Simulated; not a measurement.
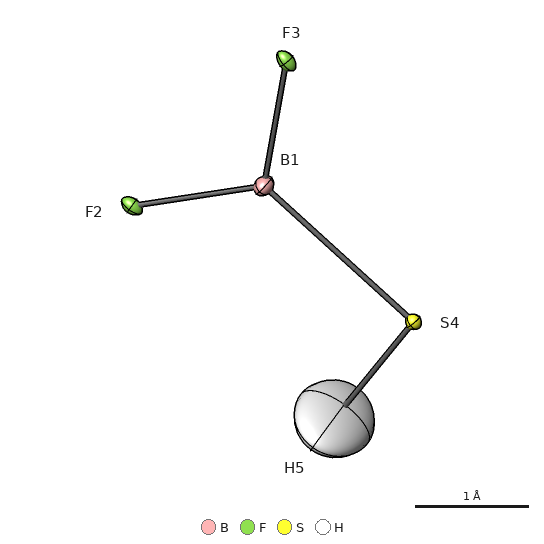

Displacement ellipsoids at the 50 % level, enlarged 1.5 times, from the internal vibrations of the free molecule (harmonic, no overall translation or rotation; no half-axis is drawn under 0.075 Å). Vibrations computed with RKS PBE0-D4/def2-TZVP. Temperature: 298 K.

Question: Which atom has the largest mean-square displacement?

Answer: H5, with U_eq = 0.0303 Å².

Question: Does H5 move more along its bond or across it?

Answer: Across it: the root-mean-square amplitude is 0.080 Å along the bond and up to 0.244 Å across, since bending and torsion are softer than stretching.

Give the displacement parameters, one line for each set of equivalent atoms.

```tsv
atom	U_eq (Å²)	rms amplitudes (Å)
B1	0.0019	0.036, 0.043, 0.051
F2	0.0011	0.013, 0.031, 0.046
F3	0.0011	0.013, 0.031, 0.047
S4	0.00047	0.009, 0.022, 0.029
H5	0.0303	0.080, 0.158, 0.244
```

Cost: the PBE0-D4/def2-TZVP vibrational analysis behind this (5 atoms in its input) took 43 s (wall time) on 2 threads of AMD EPYC 7R43. The host was shared, so the time is rough. The program was a development build.
